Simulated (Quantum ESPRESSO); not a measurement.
# In7GaP8 (In on 88 % of the Ga sites, one arrangement): unfolded bands, part 3 of 5

Aim: the bands of In7GaP8 (In on 88 % of the Ga sites, one arrangement) unfolded onto the small cell's zone, to see what the second element does to them. Spin–orbit coupling is left out of the bands unless a step names it.

Quantum ESPRESSO 7.5; DFT, LDA, plane waves, ultrasoft GBRV pseudopotentials, scalar-relativistic.

So far, gap on the k-mesh (eV): step 2 (relaxation) 0.441; step 3 (self-consistent run) 0.441.

The structure was built from a prototype and need not be the compound's stable phase.

## (4) Projected DOS and spectra

projwfc.x splits the states by atom and shell, which the spectra need, since each shell has its own cross section.

File projwfc.in:

```
&projwfc
  prefix = 'pes'
  outdir = './tmp'
  filpdos = 'pes'
  ngauss = 0
  degauss = 0.00735
  DeltaE = 0.05
  Emin = -22.98
  Emax = 19.02
/
```

Launch:

```sh
$ OMP_NUM_THREADS=1 mpirun -n 8 projwfc.x -in projwfc.in > projwfc.out
```

The program printed:

```text
[banner, memory and clock lines left out]
Program PROJWFC v.7.5 starts

          URL

     ./tmp/pes.save/

     IMPORTANT: XC functional enforced from input :
     Exchange-correlation= PZ
                           (   1   1   0   0   0   0   0)
     Any further DFT definition will be discarded
     Please, verify this is what you really want

     Gaussian broadening (read from input): ngauss,degauss=   0    0.007350

     Calling projwave ....
     one sub-group per band group will be used

     linear algebra parallelized on   4 procs

  Problem Sizes
  natomwfc =          107
  nx       =           54
  nbnd     =           95
  nkstot   =            8
  npwx     =         1428
  nkb      =          288

     Atomic states used for projection
     (read from pseudopotential files):

     state #   1: atom   1 (In ), wfc  1 (l=2 m= 1)
     state #   2: atom   1 (In ), wfc  1 (l=2 m= 2)
     state #   3: atom   1 (In ), wfc  1 (l=2 m= 3)
     state #   4: atom   1 (In ), wfc  1 (l=2 m= 4)
     state #   5: atom   1 (In ), wfc  1 (l=2 m= 5)
     state #   6: atom   1 (In ), wfc  2 (l=0 m= 1)
     state #   7: atom   1 (In ), wfc  3 (l=1 m= 1)
     state #   8: atom   1 (In ), wfc  3 (l=1 m= 2)
     state #   9: atom   1 (In ), wfc  3 (l=1 m= 3)
     state #  10: atom   2 (In ), wfc  1 (l=2 m= 1)
     state #  11: atom   2 (In ), wfc  1 (l=2 m= 2)
     state #  12: atom   2 (In ), wfc  1 (l=2 m= 3)
     state #  13: atom   2 (In ), wfc  1 (l=2 m= 4)
     state #  14: atom   2 (In ), wfc  1 (l=2 m= 5)
     state #  15: atom   2 (In ), wfc  2 (l=0 m= 1)
     state #  16: atom   2 (In ), wfc  3 (l=1 m= 1)
[...]
state #  19: atom   3 (Ga ), wfc  1 (l=1 m= 1)
     state #  20: atom   3 (Ga ), wfc  1 (l=1 m= 2)
     state #  21: atom   3 (Ga ), wfc  1 (l=1 m= 3)
     state #  22: atom   3 (Ga ), wfc  2 (l=2 m= 1)
     state #  23: atom   3 (Ga ), wfc  2 (l=2 m= 2)
     state #  24: atom   3 (Ga ), wfc  2 (l=2 m= 3)
     state #  25: atom   3 (Ga ), wfc  2 (l=2 m= 4)
     state #  26: atom   3 (Ga ), wfc  2 (l=2 m= 5)
     state #  27: atom   3 (Ga ), wfc  3 (l=0 m= 1)
     state #  28: atom   3 (Ga ), wfc  4 (l=1 m= 1)
     state #  29: atom   3 (Ga ), wfc  4 (l=1 m= 2)
     state #  30: atom   3 (Ga ), wfc  4 (l=1 m= 3)
[...]
state #  68: atom   8 (In ), wfc  1 (l=2 m= 2)
     state #  69: atom   8 (In ), wfc  1 (l=2 m= 3)
     state #  70: atom   8 (In ), wfc  1 (l=2 m= 4)
     state #  71: atom   8 (In ), wfc  1 (l=2 m= 5)
     state #  72: atom   8 (In ), wfc  2 (l=0 m= 1)
     state #  73: atom   8 (In ), wfc  3 (l=1 m= 1)
     state #  74: atom   8 (In ), wfc  3 (l=1 m= 2)
     state #  75: atom   8 (In ), wfc  3 (l=1 m= 3)
     state #  76: atom   9 (P  ), wfc  1 (l=0 m= 1)
     state #  77: atom   9 (P  ), wfc  2 (l=1 m= 1)
     state #  78: atom   9 (P  ), wfc  2 (l=1 m= 2)
     state #  79: atom   9 (P  ), wfc  2 (l=1 m= 3)
     state #  80: atom  10 (P  ), wfc  1 (l=0 m= 1)
     state #  81: atom  10 (P  ), wfc  2 (l=1 m= 1)
     state #  82: atom  10 (P  ), wfc  2 (l=1 m= 2)
     state #  83: atom  10 (P  ), wfc  2 (l=1 m= 3)
     state #  84: atom  11 (P  ), wfc  1 (l=0 m= 1)
     state #  85: atom  11 (P  ), wfc  2 (l=1 m= 1)
     state #  86: atom  11 (P  ), wfc  2 (l=1 m= 2)
     state #  87: atom  11 (P  ), wfc  2 (l=1 m= 3)
     state #  88: atom  12 (P  ), wfc  1 (l=0 m= 1)
     state #  89: atom  12 (P  ), wfc  2 (l=1 m= 1)
     state #  90: atom  12 (P  ), wfc  2 (l=1 m= 2)
     state #  91: atom  12 (P  ), wfc  2 (l=1 m= 3)
[...]
state # 100: atom  15 (P  ), wfc  1 (l=0 m= 1)
     state # 101: atom  15 (P  ), wfc  2 (l=1 m= 1)
     state # 102: atom  15 (P  ), wfc  2 (l=1 m= 2)
     state # 103: atom  15 (P  ), wfc  2 (l=1 m= 3)
     state # 104: atom  16 (P  ), wfc  1 (l=0 m= 1)
     state # 105: atom  16 (P  ), wfc  2 (l=1 m= 1)
     state # 106: atom  16 (P  ), wfc  2 (l=1 m= 2)
     state # 107: atom  16 (P  ), wfc  2 (l=1 m= 3)

 k =   0.0000000000  0.0000000000  0.0000000000
==== e(   1) =   -87.03019 eV ====
     psi = 0.333*[#  19]+0.333*[#  20]+0.333*[#  21]
    |psi|^2 = 1.000
==== e(   2) =   -87.03019 eV ====
     psi = 0.333*[#  19]+0.333*[#  20]+0.333*[#  21]
    |psi|^2 = 1.000
==== e(   3) =   -87.03019 eV ====
     psi = 0.333*[#  19]+0.333*[#  20]+0.333*[#  21]
    |psi|^2 = 1.000
==== e(   4) =    -7.92062 eV ====
     psi = 0.323*[#  23]+0.323*[#  24]+0.323*[#  26]+0.003*[#  76]+0.003*[#  84]
          +0.003*[#  88]+0.003*[# 100]+0.001*[#   2]+0.001*[#  12]+0.001*[#  35]
          +0.001*[#  44]+0.001*[#  60]+0.001*[#  68]
    |psi|^2 = 1.000
==== e(   5) =    -7.92062 eV ====
     psi = 0.323*[#  23]+0.323*[#  24]+0.323*[#  26]+0.003*[#  76]+0.003*[#  84]
          +0.003*[#  88]+0.003*[# 100]+0.001*[#   2]+0.001*[#  12]+0.001*[#  35]
          +0.001*[#  44]+0.001*[#  60]+0.001*[#  68]
    |psi|^2 = 1.000
==== e(   6) =    -7.92062 eV ====
     psi = 0.323*[#  23]+0.323*[#  24]+0.323*[#  26]+0.003*[#  76]+0.003*[#  84]
          +0.003*[#  88]+0.003*[# 100]+0.001*[#   2]+0.001*[#  12]+0.001*[#  35]
          +0.001*[#  44]+0.001*[#  60]+0.001*[#  68]
    |psi|^2 = 1.000
==== e(   7) =    -7.83630 eV ====
     psi = 0.498*[#  22]+0.498*[#  25]
    |psi|^2 = 1.000
==== e(   8) =    -7.83630 eV ====
     psi = 0.498*[#  22]+0.498*[#  25]
    |psi|^2 = 1.000
==== e(   9) =    -7.54436 eV ====
     psi = 0.064*[#  50]+0.064*[#  51]+0.064*[#  53]+0.047*[#   3]+0.047*[#   5]
          +0.047*[#  11]+0.047*[#  14]+0.047*[#  32]+0.047*[#  33]+0.047*[#  41]
          +0.047*[#  42]+0.047*[#  59]+0.047*[#  62]+0.047*[#  69]+0.047*[#  71]
          +0.029*[#   2]+0.029*[#  12]+0.029*[#  35]+0.029*[#  44]+0.029*[#  60]
          +0.029*[#  68]+0.014*[#  80]+0.014*[#  92]+0.014*[#  96]+0.014*[# 104]
          +0.002*[#  23]+0.002*[#  24]+0.002*[#  26]
    |psi|^2 = 0.999
==== e(  10) =    -7.54436 eV ====
     psi = 0.064*[#  50]+0.064*[#  51]+0.064*[#  53]+0.047*[#   3]+0.047*[#   5]
          +0.047*[#  11]+0.047*[#  14]+0.047*[#  32]+0.047*[#  33]+0.047*[#  41]
          +0.047*[#  42]+0.047*[#  59]+0.047*[#  62]+0.047*[#  69]+0.047*[#  71]
          +0.029*[#   2]+0.029*[#  12]+0.029*[#  35]+0.029*[#  44]+0.029*[#  60]
          +0.029*[#  68]+0.014*[#  80]+0.014*[#  92]+0.014*[#  96]+0.014*[# 104]
          +0.002*[#  23]+0.002*[#  24]+0.002*[#  26]
    |psi|^2 = 0.999
==== e(  11) =    -7.54436 eV ====
     psi = 0.064*[#  50]+0.064*[#  51]+0.064*[#  53]+0.047*[#   3]+0.047*[#   5]
          +0.047*[#  11]+0.047*[#  14]+0.047*[#  32]+0.047*[#  33]+0.047*[#  41]
          +0.047*[#  42]+0.047*[#  59]+0.047*[#  62]+0.047*[#  69]+0.047*[#  71]
[...]
+0.005*[#  61]+0.005*[#  70]
[...]
psi = 0.072*[#   3]+0.072*[#   5]+0.072*[#  11]+0.072*[#  14]+0.072*[#  32]
[...]
+0.005*[#  61]+0.005*[#  70]
[...]
+0.004*[#  71]
[...]
+0.004*[#  71]
[...]
+0.004*[#  71]
[...]
+0.001*[#  10]+0.001*[#  58]+0.001*[#  67]
[...]
+0.001*[#  10]+0.001*[#  58]+0.001*[#  67]
[...]
+0.001*[#  10]+0.001*[#  58]+0.001*[#  67]
[...]
+0.046*[#  49]+0.046*[#  52]+0.021*[#  34]+0.021*[#  43]
[...]
+0.046*[#  49]+0.046*[#  52]+0.021*[#  34]+0.021*[#  43]
[...]
+0.003*[#  71]
[...]
+0.003*[#  71]
[...]
+0.003*[#  71]
[...]
+0.011*[#  69]+0.011*[#  71]
[...]
+0.011*[#  69]+0.011*[#  71]
[...]
+0.011*[#  69]+0.011*[#  71]
[...]
+0.043*[#  54]
[...]
+0.002*[#  91]+0.002*[# 101]+0.002*[# 102]+0.002*[# 103]
[...]
+0.002*[#  62]+0.002*[#  69]+0.002*[#  71]
[...]
+0.002*[#  62]+0.002*[#  69]+0.002*[#  71]
[...]
+0.002*[#  62]+0.002*[#  69]+0.002*[#  71]
[...]
+0.001*[# 107]
[...]
+0.002*[# 100]
[...]
+0.002*[# 100]
[...]
+0.002*[# 100]
[...]
+0.001*[# 103]
[...]
+0.024*[# 107]
[...]
+0.024*[# 107]
[...]
+0.024*[# 107]
[...]
+0.001*[#  50]+0.001*[#  51]+0.001*[#  53]
[...]
+0.001*[#  50]+0.001*[#  51]+0.001*[#  53]
[...]
+0.001*[#  50]+0.001*[#  51]+0.001*[#  53]
[...]
+0.006*[#  65]+0.006*[#  75]
[...]
+0.003*[#  56]+0.003*[#  57]
[...]
+0.003*[#  56]+0.003*[#  57]
[...]
+0.003*[#  56]+0.003*[#  57]
[...]
+0.005*[#  45]+0.005*[#  63]+0.005*[#  72]
[...]
+0.014*[# 102]+0.014*[# 103]
[...]
+0.007*[# 102]+0.007*[# 103]
[...]
+0.007*[# 102]+0.007*[# 103]
[...]
k =   0.1767766953  0.1767766953 -0.1767766953
[...]
psi = 0.333*[#  19]+0.333*[#  20]+0.333*[#  21]
[...]
psi = 0.333*[#  19]+0.333*[#  20]+0.333*[#  21]
[...]
psi = 0.333*[#  19]+0.333*[#  20]+0.333*[#  21]
[...]
psi = 0.498*[#  22]+0.498*[#  25]
[...]
psi = 0.498*[#  22]+0.498*[#  25]
[...]
+0.001*[#  99]+0.001*[# 105]+0.001*[# 106]+0.001*[# 107]
[...]
+0.001*[#  99]+0.001*[# 105]+0.001*[# 106]+0.001*[# 107]
[...]
+0.002*[#  10]+0.002*[#  58]+0.002*[#  67]
[...]
+0.005*[#  35]+0.005*[#  44]+0.005*[#  60]+0.005*[#  68]
[...]
+0.003*[#  60]+0.003*[#  68]
[...]
+0.002*[#  44]+0.002*[#  60]+0.002*[#  68]
[...]
+0.002*[#  44]+0.002*[#  60]+0.002*[#  68]
[...]
+0.008*[#  69]+0.008*[#  71]+0.005*[#  31]+0.005*[#  40]
[...]
+0.008*[#  69]+0.008*[#  71]+0.005*[#  31]+0.005*[#  40]
[...]
+0.009*[#  69]+0.009*[#  71]
[...]
+0.001*[#  75]
[...]
+0.002*[#  72]
[...]
+0.002*[#  35]+0.002*[#  44]+0.002*[#  60]+0.002*[#  68]
[...]
+0.002*[#  35]+0.002*[#  44]+0.002*[#  60]+0.002*[#  68]
[...]
+0.001*[#  74]
[...]
+0.002*[# 104]
[...]
+0.002*[# 104]
[...]
+0.001*[#  28]+0.001*[#  29]+0.001*[#  30]+0.001*[#  27]
[...]
+0.001*[#  66]+0.001*[#  73]+0.001*[#  74]
[...]
+0.001*[#  66]+0.001*[#  73]+0.001*[#  74]
[...]
+0.007*[#  66]+0.007*[#  73]+0.007*[#  74]+0.007*[#  75]
[...]
+0.001*[#  36]+0.001*[#  45]+0.001*[#  63]+0.001*[#  72]
[...]
+0.001*[#  36]+0.001*[#  45]+0.001
[... cut ...]
# 104]

[...]
+0.004*[#  72]+0.002*[#  28]+0.002*[#  29]+0.002*[#  30]
[...]
+0.004*[#  72]+0.002*[#  28]+0.002*[#  29]+0.002*[#  30]
[...]
+0.003*[#  84]+0.003*[#  88]+0.003*[# 100]
[...]
+0.001*[#  80]+0.001*[#  92]+0.001*[#  96]+0.001*[# 104]
[...]
+0.011*[#  56]+0.011*[#  57]
[...]
+0.011*[#  56]+0.011*[#  57]
[...]
+0.011*[#  73]+0.011*[#  74]
[...]
+0.011*[#  73]+0.011*[#  74]
[...]
+0.020*[#  74]
[...]
+0.002*[#  68]
[...]
+0.003*[#  99]+0.003*[# 105]+0.003*[# 106]+0.003*[# 107]
[...]
+0.001*[#  36]+0.001*[#  45]+0.001*[#  63]+0.001*[#  72]
[...]
|psi|^2 = 0.914
==== e(  81) =     9.76894 eV ====
     psi = 0.046*[#   6]+0.046*[#  15]+0.046*[#  36]+0.046*[#  45]+0.046*[#  63]
[...]
|psi|^2 = 0.914
==== e(  82) =     9.83312 eV ====
     psi = 0.161*[#  54]+0.028*[#  80]+0.028*[#  92]+0.028*[#  96]+0.028*[# 104]
[...]
+0.002*[#  88]+0.002*[# 100]
    |psi|^2 = 0.855
==== e(  83) =     9.87090 eV ====
     psi = 0.049*[#   6]+0.049*[#  15]+0.049*[#  36]+0.049*[#  45]+0.049*[#  63]
[...]
|psi|^2 = 0.850
==== e(  84) =    10.98001 eV ====
     psi = 0.022*[#   9]+0.022*[#  17]+0.022*[#  37]+0.022*[#  46]+0.022*[#  65]
[...]
+0.008*[#  28]+0.008*[#  29]+0.008*[#  30]
    |psi|^2 = 0.753
==== e(  85) =    10.98002 eV ====
     psi = 0.022*[#   9]+0.022*[#  17]+0.022*[#  37]+0.022*[#  46]+0.022*[#  65]
[...]
+0.008*[#  28]+0.008*[#  29]+0.008*[#  30]
    |psi|^2 = 0.753
==== e(  86) =    11.02960 eV ====
     psi = 0.146*[#  27]+0.086*[#  54]+0.029*[#   6]+0.029*[#  15]+0.029*[#  36]
[...]
+0.014*[# 106]+0.014*[# 107]
    |psi|^2 = 0.903
==== e(  87) =    11.06825 eV ====
     psi = 0.070*[#   6]+0.070*[#  15]+0.070*[#  36]+0.070*[#  45]+0.070*[#  63]
[...]
+0.023*[# 101]+0.023*[# 102]+0.023*[# 103]+0.018*[#  81]+0.018*[#  82]
          +0.018*[#  83]+0.018*[#  93]+0.018*[#  94]+0.018*[#  95]+0.018*[#  97]
          +0.018*[#  98]+0.018*[#  99]+0.018*[# 105]+0.018*[# 106]+0.018*[# 107]
          +0.001*[#   9]+0.001*[#  17]+0.001*[#  37]+0.001*[#  46]+0.001*[#  65]
          +0.001*[#  75]
    |psi|^2 = 0.922
==== e(  88) =    11.66319 eV ====
     psi = 0.023*[#   6]+0.023*[#  15]+0.023*[#  36]+0.023*[#  45]+0.023*[#  63]
          +0.023*[#  72]+0.020*[#  28]+0.020*[#  29]+0.020*[#  30]+0.015*[#   7]
          +0.015*[#   8]+0.015*[#  16]+0.015*[#  18]+0.015*[#  38]+0.015*[#  39]
          +0.015*[#  47]+0.015*[#  48]+0.015*[#  64]+0.015*[#  66]+0.015*[#  73]
          +0.015*[#  74]+0.014*[#  77]+0.014*[#  78]+0.014*[#  79]+0.014*[#  85]
          +0.014*[#  86]+0.014*[#  87]+0.014*[#  89]+
```

Wall time 1.8 s (8 MPI ranks of Arm Neoverse V2, shared host).

Numbers from this step:

```
zero of energy                                 : valence-band maximum
gap from the DOS mesh                          : 0.441 eV
share of occupied states in no projected shell : 0.0016 of the occupied states in the window
```

The DOS has structure finer than the step of the table below, so its rows give means over 2 eV, whole bins alone (the curve runs from -16.5 to 4.40 eV). Peaks (eV: height): total -14.7: 45.2, -14.1: 210; P 3p -2.7: 11.0, -1.8: 10.5, -1.5: 9.88, -1.0: 10.2; In 5p -2.7: 5.06, -2.1: 4.20, 3.4: 3.98, 4.1: 7.28; P 3s -14.3: 2.98, -10.6: 3.48, -9.9: 8.82, -9.3: 8.88; In 5s -5.6: 6.75, -5.2: 3.35, 2.3: 3.62, 3.0: 4.68.

Table of DOS by E, zero at the valence-band maximum; means over each step; 7 of 9 lines; values in states/eV/cell:

```csv
E (eV),total,P 3p,In 5p,P 3s,In 5s,Ga 4p,In 4d
-14,40.0,0.221,0.0468,0.373,0.0122,0.00675,34.4
-12,0.715,0.0255,0.0433,0.421,0.163,0.00536,0.0128
-10,7.25,0.231,1.11,4.50,0.717,0.198,0.345
-8,0.0338,5.2e-5,0.00708,0.0233,1.5e-4,0.00108,0.00201
-6,5.29,2.48,0.372,0.253,1.78,0.0631,0.0266
-4,4.11,2.17,0.800,0.303,0.582,0.152,0.0383
-2,12.2,7.95,3.15,0.176,0.299,0.468,0.104
0,2.40,1.86,0.436,0.0114,0.0158,0.0231,0.0330
2,6.95,1.59,1.72,0.786,1.49,0.317,0.0219
```

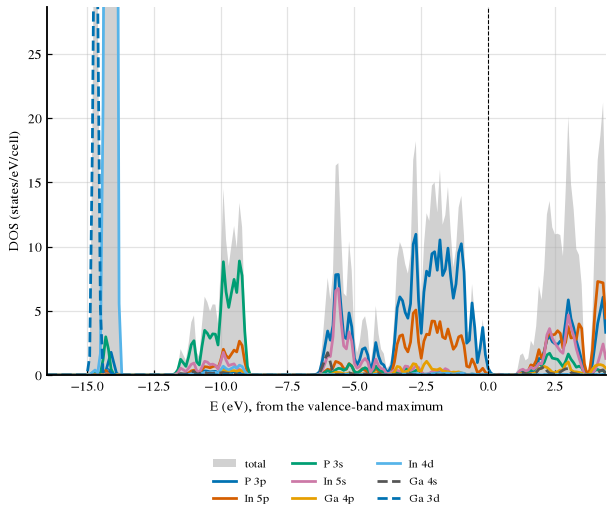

DOS, plotted against E. The peaks of deep states run off the scale.

Sums over each group's atoms; a table of it gives point samples, which can step over narrow peaks. DOS of the group against E, zero at the valence-band maximum; 7 of 13 lines; values in states/eV:

```csv
E (eV),P10: P 3p,P9: P 3p,In1: In 5p,In1: In 5s,P9: P 3s,P10: P 3s,Ga3: Ga 4p
-16,0,0,0,0,0,0,0
-14,0.646,0.430,0.0432,0.0116,0.155,0.0481,0.0107
-12,0,0,0,0.00131,0.00168,0.00152,0
-10,0.145,0.156,0.908,0.759,2.43,2.16,0.207
-8,0,0,0,0,0,0,0
-6,0.761,2.18,0.368,1.28,0.164,0.0984,0.0342
-4,0.497,0.557,0.179,0.452,0.143,0.179,0.0404
-2,4.58,4.90,3.56,0.286,0.106,0.0655,0.447
0,0.469,0.373,0.0898,4.6e-4,0.00123,4.6e-5,0.00437
2,0.429,1.08,1.63,1.10,0.659,0.273,0.542
4,0.997,1.31,3.71,0.425,0.152,0.128,0.628
```

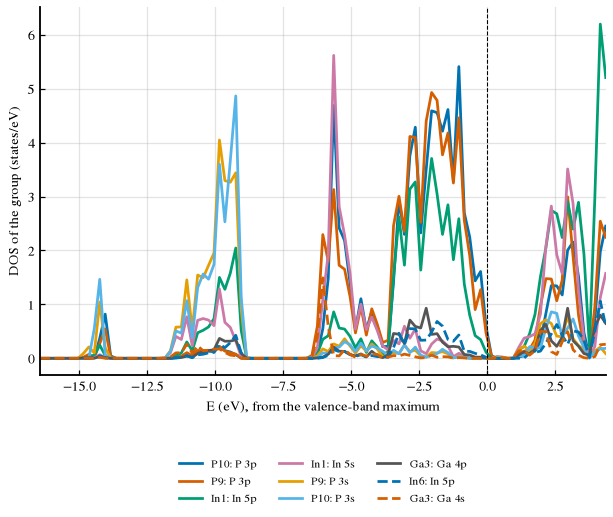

DOS of the group, plotted against E.

Simulated valence spectra by photon energy, shown to 13 eV, since a deeper line would dwarf them at some energies; the 100 % can be that line's tail at the edge; this run's widths, added to any smearing of the DOS itself: Gaussian 0.15 eV, Lorentzian 0.2 eV plus 0.08 an eV of depth. The intensity by binding energy, zero at the valence-band maximum; values in % of the maximum within 13 eV:

```csv
binding energy (eV),21.2 eV,150 eV,1486.7 eV,5950 eV,8047.8 eV
0,15.0,12.1,2.32,3.06,3.57
2,99.3,64.6,10.8,20.0,25.5
4,20.8,19.8,5.65,13.2,18.2
6,25.2,28.3,8.94,25.5,36.8
8,3.80,11.8,6.82,10.3,12.2
10,15.9,45.0,24.0,44.7,56.1
12,-,44.0,37.0,40.0,41.7
```

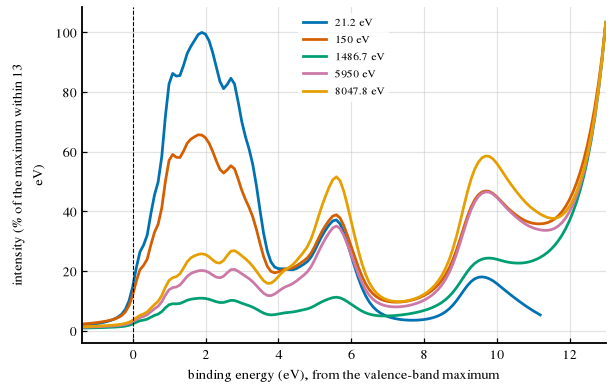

Intensity, plotted against binding energy.

Maxima picked by a test of local sharpness, so broad peaks and shoulders can be missing; peaks within 0.45 eV of a curve's cut are left out. Valence peaks, by row:

```csv
photon energy (eV),binding energy (eV),height (% of the maximum within 13 eV),main shell,its share (%)
21.2,9.57,18.09,In 5p,44.99
21.2,5.57,37.27,P 3p,82.15
21.2,2.72,84.79,P 3p,67.16
21.2,1.92,100,P 3p,70.08
21.2,1.12,86.32,P 3p,75.39
150,14.57,466.9,Ga 3d,75.38
150,9.72,46.91,P 3s,61.56
150,5.57,38.95,P 3p,64.84
150,2.72,55.45,P 3p,84.69
150,1.82,65.78,P 3p,88.33
150,1.07,59.14,P 3p,91.01
1487,14.12,359.4,In 4d,95.54
1487,9.77,24.39,In 4d,47.21
1487,5.57,11.28,In 5s,39.6
1487,2.72,10.27,P 3p,35.12
1487,1.87,10.96,P 3p,40.69
5950,14.07,354.2,In 4d,97.51
5950,9.72,46.61,P 3s,53.87
5950,5.57,35.14,In 5s,69.92
5950,2.77,20.69,In 5p,40.34
5950,1.87,20.24,In 5p,46.42
8048,14.07,351.8,In 4d,97.43
8048,9.72,58.65,P 3s,55.42
8048,5.57,51.63,In 5s,75.14
8048,2.77,26.99,In 5p,41.28
8048,1.87,25.8,In 5p,48.6
```

[end of part 3 of 5]

[Logs are printed without paths, hosts, clocks, repeated set-up lines and the standing remarks that a program may print on its own settings, such as how far it seeks lower states.]

[Hosts, paths, dates, database ids (printed as entryN), source tags and the programs' standing remarks are cut or masked in the printed files.]

[Maps of the electrostatic potential energy from the unnamed code leave out the sawtooth potential of an applied field or a dipole correction, so their vacuum need not be flat; work functions include it.]
